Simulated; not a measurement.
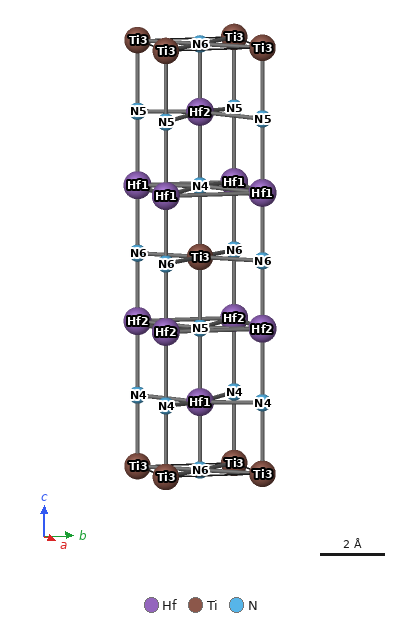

**Figure 1.** The input geometry (ball-and-stick view of the cell 2 times as large as that of the calculation, set on its symmetry axes, seen slightly off an axis; atoms are numbered from 1 in the order of the input). An atom can appear more than once, as a periodic image.

**Band-structure calculation, with input and output: Hf₂TiN₃ (part 1 of 2)**

System: Hf₂TiN₃ (6 atoms in the cell).
Method: DFT PBE, spin-orbit coupling, plane waves, PAW.

The structure was made by a generator, so it may or may not be a known phase. Figures and captions count atoms from 1; the log counts them from 0 in places.

### Input file
```yaml
crystal:
  lattice:
    - [-1.5794848, 1.5794848, 6.7239951]
    - [1.5794848, -1.5794848, 6.7239951]
    - [1.5794848, 1.5794848, -6.7239951]
  atoms:
    - { symbol: Hf, position: [0.659442, 0.659442, 0.0] }
    - { symbol: Hf, position: [0.340558, 0.340558, 0.0] }
    - { symbol: Ti, position: [0.0, 0.0, 0.0] }
    - { symbol: "N", position: [0.166867, 0.166867, 0.0] }
    - { symbol: "N", position: [0.833133, 0.833133, 0.0] }
    - { symbol: "N", position: [0.5, 0.5, 0.0] }
basis:
  ecutwfc: 420
kpoints:
  mp_grid: { grid: [16, 16, 16] }
  band_path:
    path:
      - [[0.0, 0.0, 0.0], [0.0, 0.0, 0.5], [0.25, 0.25, 0.25], [0.0, 0.5, 0.0], [0.0, 0.0, 0.0], [0.5, 0.5, -0.5], [0.26379482, 0.73620518, -0.26379482]]
      - [[-0.26379482, 0.26379482, 0.26379482], [0.0, 0.0, 0.0]]
      - [[0.0, 0.0, 0.5], [-0.02758965, 0.02758965, 0.5]]
      - [[0.5, 0.5, -0.02758965], [0.5, 0.5, -0.5]]
    npoints: 10
hamiltonian:
  xc: pbe
scf:
  occupations: { method: gaussian, width: 0.1 }
output:
  forces: true
  stress: true
  eigenvalues: true
  populations: true
  dos: { projected: true, de: 0.02 }
  bader: false
  write_density: true
  write_potential: true
  elf: true
  volumetric_format: npy
magnetization:
  noncollinear: true
  spin_orbit: true
```

Hardware: 4 threads of Arm Neoverse V2, 24 GiB of memory available, shared host.

Launched with:
```bash
dft run input.yaml --threads 4 --pin off --max-ram 8192MiB --backend cpu --events-out ev --progress --plain --runs-dir out
```

### Output
```
basis.fft_grid_basis auto: the FFT boxes are laid along the combinations [[1, -1, 0], [0, 1, 0], [1, 0, 1]] of the cell's own vectors, 4.467, 7.085 and 3.159 Å long. The dense box has 30×48×24 points. Along the cell's own vectors, as sized, it would have 48×48×48, 3.20 times as many. Of the 16 symmetry operations that the crystal satisfies within crystal.symmetry.tolerance (time reversal apart; of a slab, those that keep its plane) the dense box along the cell's own vectors carries 16, and the one as laid loses 14 of those. basis.fft_grid_basis: typed keeps the cell's own vectors: state it where this run's energies or levels are differenced outside the engine with another run's, or held beside a run that keeps those vectors. Those combinations have planes normal to reciprocal vector 3, as the cell's own vectors have. Each planar average written beside output.write_density, output.write_potential has a row for each plane of the box: 24. The volumetric files lie along those combinations, not along the cell's own vectors: a cube or XSF file states them, and fields.json those of NumPy files.
Engine: dft, aarch64-unknown-linux-gnu
Pseudopotentials: kind: paw_fr
Pseudopotential: Hf, paw_fr, valence charge 26, recommended cutoff 420 eV (normal), Hf.paw#standard-fr
Pseudopotential: Ti, paw_fr, valence charge 12, recommended cutoff 420 eV (normal), Ti.paw#standard-fr
Pseudopotential: N, paw_fr, valence charge 5, recommended cutoff 420 eV (normal), N.paw#standard-fr
Functional definition: PBE
  parameter kappa = 0.804
  parameter beta = 0.06672455060314922
  exchange = pbe_x(kappa = kappa, mu = beta*pi^2/3)
  correlation = pbe_c(beta = beta)
non-collinear run that drives no moment, with spin-orbit: no starting moment large enough to seed its density (crystal.atoms[].spin), no starting occupations that ask for one, no magnetisation constraint and no magnetic field, so the semilocal B_xc is pinned to zero
Crystal: 6 atoms, lattice volume = 67.099 Å³
Basis set: ecut = 420 eV, 1299 PW (Γ), FFT grids on a1−a2, a2, a1+a3, exchange–correlation on 60×96×48 points (8 copies of the dense FFT grid, shifted against one another)
Bands: 96, of which v1, the nominal top of the filled ones, is band 79 counted from 1 (78 counted from 0)
Symmetry: 16 space group operations + 16 with time reversal
Magnetic group: BNS 139.532 (UNI 1192), of the structure as read, at distance tolerance 4.1e-5 Å
k-points: 349 of 4096
Projection manifold: j_resolved (fully-relativistic pseudo-atomic orbitals)
Non-local potential: Hf, projectors of the file, l = 0: 3, l = 1: 4, l = 2: 4, l = 3: 6
Non-local potential: Ti, projectors of the file, l = 0: 3, l = 1: 4, l = 2: 6, l = 3: 2
Non-local potential: N, projectors of the file, l = 0: 2, l = 1: 4, l = 2: 2
PAW form: soft (Blöchl's): semilocal exchange-correlation on the pseudo side does not see the compensation charge
PAW one-centre angular grid: Hf, 590 points (default); XC on 64 Gauss nodes
PAW one-centre angular grid: Ti, 590 points (default); XC on 96 Gauss nodes
PAW one-centre angular grid: N, 110 points (default); XC on 64 Gauss nodes
Initial density: superposition of atomic densities (chi_scale 0.1, normalization cell, long waves kept (reshape's long-wave potential 0.21 eV rms))
Initial wavefunctions: pseudopotential atomic-orbital guess
Functional: x = pbe(κ = 0.804, μ = 0.2195149727645171), c = pbe(β = 0.06672455060314922)
SCF iter   1: F=—  HF=-35142.862611 eV  |F-HF|=—  |Δ(HF+E_count)|=         —  Δρ=8.19e-2  dr2=9.49e0  dr2_m=0.00e0 (ungated)  ethr=3.10e-3  |M|=0.00e0 ∫|m|=0.00e0 μB  |m|>n=0.0e0 m-floor=0.0e0 τ_xc=0.0e0  β_m=0.30  ⟨swp⟩=4.9  Hψ=64149  notcnv=0  defer=14
preconditioner: auto → Kerker (q_TF=auto, 2.804 Å⁻¹)  [metal: Δε(μ)=0.006 eV  Ē_g=18.543 eV  σ=0.100 eV  W_gap=0.03  n_scr=22 (ndim 8)  ℏωp=38.7 eV  f_vac=0.000  D(μ)=1.83/eV (n_scr^D=12)]
spin=Noncollinear: Kerker preconditioning applied to the charge; magnetization (m_x, m_y, m_z) channels mix plain (no charge-response kernel on spin).
SCF iter   2: F=—  HF=-35141.953017 eV  |F-HF|=—  |Δ(HF+E_count)|=   9.10e-1  Δρ=4.36e-2  dr2=2.26e0  dr2_m=0.00e0 (ungated)  ethr=3.10e-3  |M|=0.00e0 ∫|m|=0.00e0 μB  |m|>n=0.0e0 m-floor=0.0e0 τ_xc=0.0e0  β_m=0.41  ⟨swp⟩=2.9  Hψ=21644  notcnv=0  defer=3428
SCF iter   3: F=—  HF=-35141.759664 eV  |F-HF|=—  |Δ(HF+E_count)|=   1.93e-1  Δρ=2.32e-2  dr2=2.23e-1  dr2_m=0.00e0 (ungated)  ethr=2.86e-3  |M|=0.00e0 ∫|m|=0.00e0 μB  |m|>n=0.0e0 m-floor=0.0e0 τ_xc=0.0e0  β_m=0.70  ⟨swp⟩=2.8  Hψ=19015  notcnv=0  defer=3412
SCF iter   4: F=—  HF=-35141.771170 eV  |F-HF|=—  |Δ(HF+E_count)|=   1.15e-2  Δρ=1.07e-2  dr2=1.53e-1  dr2_m=0.00e0 (ungated)  ethr=2.83e-4  |M|=0.00e0 ∫|m|=0.00e0 μB  |m|>n=0.0e0 m-floor=0.0e0 τ_xc=0.0e0  β_m=0.58  ⟨swp⟩=3.0  Hψ=34924  notcnv=0  defer=3390
SCF iter   5: F=—  HF=-35141.738652 eV  |F-HF|=—  |Δ(HF+E_count)|=   3.25e-2  Δρ=3.47e-3  dr2=1.59e-2  dr2_m=0.00e0 (ungated)  ethr=1.93e-4  |M|=0.00e0 ∫|m|=0.00e0 μB  |m|>n=0.0e0 m-floor=0.0e0 τ_xc=0.0e0  β_m=0.67  ⟨swp⟩=2.0  Hψ=24891  notcnv=0  defer=3390
SCF iter   6: F=—  HF=-35141.738055 eV  |F-HF|=—  |Δ(HF+E_count)|=   5.97e-4  Δρ=2.44e-3  dr2=5.13e-3  dr2_m=0.00e0 (ungated)  ethr=2.01e-5  |M|=0.00e0 ∫|m|=0.00e0 μB  |m|>n=0.0e0 m-floor=0.0e0 τ_xc=0.0e0  β_m=0.72  ⟨swp⟩=2.0  Hψ=30097  notcnv=0  defer=3386
SCF iter   7: F=—  HF=-35141.737379 eV  |F-HF|=—  |Δ(HF+E_count)|=   6.76e-4  Δρ=7.30e-4  dr2=3.42e-4  dr2_m=0.00e0 (ungated)  ethr=6.49e-6  |M|=0.00e0 ∫|m|=0.00e0 μB  |m|>n=0.0e0 m-floor=0.0e0 τ_xc=0.0e0  β_m=0.77  ⟨swp⟩=2.0  Hψ=16772  notcnv=0  defer=3384
SCF iter   8: F=—  HF=-35141.737340 eV  |F-HF|=—  |Δ(HF+E_count)|=   3.97e-5  Δρ=2.57e-4  dr2=1.63e-4  dr2_m=0.00e0 (ungated)  ethr=4.33e-7  |M|=0.00e0 ∫|m|=0.00e0 μB  |m|>n=0.0e0 m-floor=0.0e0 τ_xc=0.0e0  β_m=0.84  ⟨swp⟩=2.0  Hψ=27575  notcnv=0  defer=3384
SCF iter   9: F=—  HF=-35141.737332 eV  |F-HF|=—  |Δ(HF+E_count)|=   8.16e-6  Δρ=1.82e-4  dr2=6.74e-5  dr2_m=0.00e0 (ungated)  ethr=2.06e-7  |M|=0.00e0 ∫|m|=0.00e0 μB  |m|>n=0.0e0 m-floor=0.0e0 τ_xc=0.0e0  β_m=0.82  ⟨swp⟩=1.6  Hψ=15402  notcnv=0  defer=3384
SCF iter  10: F=—  HF=-35141.737303 eV  |F-HF|=—  |Δ(HF+E_count)|=   2.86e-5  Δρ=3.20e-5  dr2=3.22e-6  dr2_m=0.00e0 (ungated)  ethr=8.54e-8  |M|=0.00e0 ∫|m|=0.00e0 μB  |m|>n=0.0e0 m-floor=0.0e0 τ_xc=0.0e0  β_m=0.91  ⟨swp⟩=1.4  Hψ=16511  notcnv=0  defer=3384
SCF iter  11: F=—  HF=-35141.737303 eV  |F-HF|=—  |Δ(HF+E_count)|=   3.15e-7  Δρ=1.51e-5  dr2=2.64e-7  dr2_m=0.00e0 (ungated)  ethr=4.07e-9  |M|=0.00e0 ∫|m|=0.00e0 μB  |m|>n=0.0e0 m-floor=0.0e0 τ_xc=0.0e0  β_m=0.91  ⟨swp⟩=2.0  Hψ=18469  notcnv=0  defer=3384
SCF iter  12: F=-35141.737303 eV  HF=-35141.737303 eV  |F-HF|=5.54e-9  |Δ(HF+E_count)|=   5.21e-8  Δρ=3.75e-6  dr2=1.19e-8  dr2_m=0.00e0 (ungated)  ethr=1.27e-10  |M|=0.00e0 ∫|m|=0.00e0 μB  |m|>n=0.0e0 m-floor=0.0e0 τ_xc=0.0e0  ⟨swp⟩=14.0  Hψ=123730  notcnv=0
SCF 1 converged in 12 iterations: F = -35141.737303 eV  dr2 = 1.19e-8
  greatest PAW one-centre occupation: 0.999 electrons in one spin orbital (limit 2), on the Ti atom at site 2 (counted from 0), in its partial waves of l = 0
```

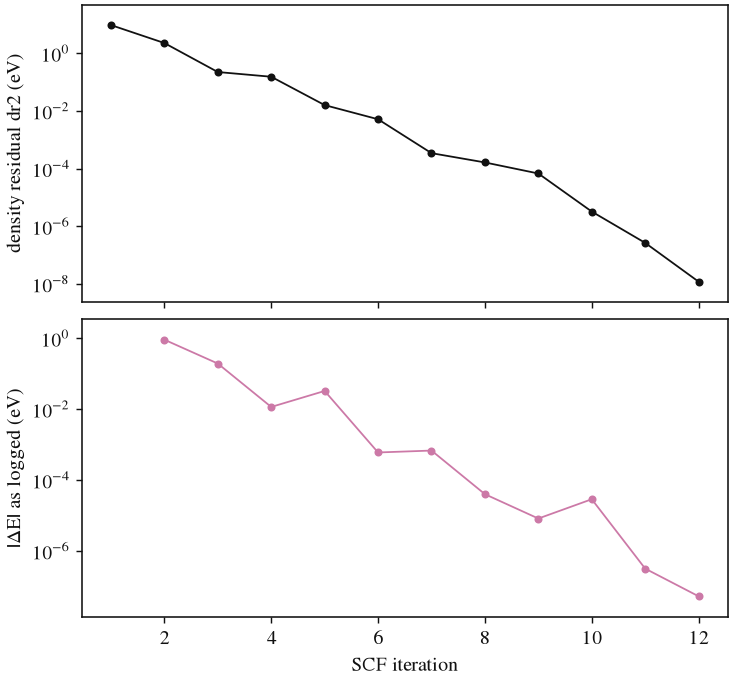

**Figure 2.** Convergence of the self-consistent field: density residual dr2 and size of the energy change against the SCF iteration. The residual falls at every step.

```
NSCF: frozen V_eff on 94 k-points
SCF converged after 12 iterations
Magnetization: |M| = 0.0000 μB,  M = (+0.0000, +0.0000, +0.0000) μB
Absolute magnetization: 0.0000 μB (∫|m|)
  site 0: m = (+0.0000, +0.0000, +0.0000) μB, |m| = 0.0000 μB  (R = 0.88 Å)
  site 1: m = (+0.0000, +0.0000, +0.0000) μB, |m| = 0.0000 μB  (R = 0.88 Å)
  site 2: m = (+0.0000, +0.0000, +0.0000) μB, |m| = 0.0000 μB  (R = 0.92 Å)
  site 3: m = (+0.0000, +0.0000, +0.0000) μB, |m| = 0.0000 μB  (R = 0.92 Å)
  site 4: m = (+0.0000, +0.0000, +0.0000) μB, |m| = 0.0000 μB  (R = 0.92 Å)
  site 5: m = (+0.0000, +0.0000, +0.0000) μB, |m| = 0.0000 μB  (R = 0.88 Å)
Free energy (F): -35141.737303 eV
Harris-Foulkes:  -35141.737303 eV  (|F-HF|=5.54e-9)
Internal energy: -35141.727285 eV  (E = F + TS)
E sigma→0 (E₀):  -35141.732294 eV
Entropy (-TS):   -0.010017 eV (-1.670 meV/atom)
Fermi energy:    21.197705 eV
--- Per-component energies (eV) ---
  E_band       = 182.924259
  E_kinetic    = 1517.545111
  E_local      = -11164.055019  (includes V_loc(G=0)·N_el)
  E_nonlocal   = -2346.493926
  E_hartree    = 5223.315841
  E_xc         = -881.633202
  E_vxc        = -889.794682  (∫ρ·V_xc dr)
  E_paw        = -15321.397114  (= ΣΔE_a)
  E_vpaw       = 2619.090568  (= ΣTr[D̂ρ^β])
  E_aug_tail   = 0.000428  (compensation charges beyond the density's cutoff)
  E_ewald      = -12169.009404
  E_smearing   = -0.010017  (= −TS)
  E_closure    = -0.000000  (closes the sum)
  Σ components = -35141.737303   (vs F -35141.737303, Δ=0.00e0)
--- Forces (eV/Å), atoms counted from 1 ---
  atom   1  Hf    -0.00000000     0.00000000    -0.00728195
  atom   2  Hf    -0.00000000     0.00000000     0.00728195
  atom   3  Ti    -0.00000000    -0.00000000    -0.00000000
  atom   4  N      0.00000000    -0.00000000     0.01038487
  atom   5  N      0.00000000    -0.00000000    -0.01038487
  atom   6  N     -0.00000000     0.00000000     0.00000000
  max |Σ_I F_I| component: 3.47e-18 eV/Å
--- Stress (GPa, compression-positive) ---
       -0.309202      -0.000000       0.000000
       -0.000000      -0.309202       0.000000
       -0.000000       0.000000      -0.252814
  P = ⅓ Tr σ = -0.2904 GPa (-2.904 kbar)
--- Band table (eV; the first three rows and the last of 349) ---
```

The PBE single point with spin-orbit coupling behind this (6 atoms in its input) needed 4 min of wall time on 4 threads of Arm Neoverse V2. The machine was shared, and the program was a development build.
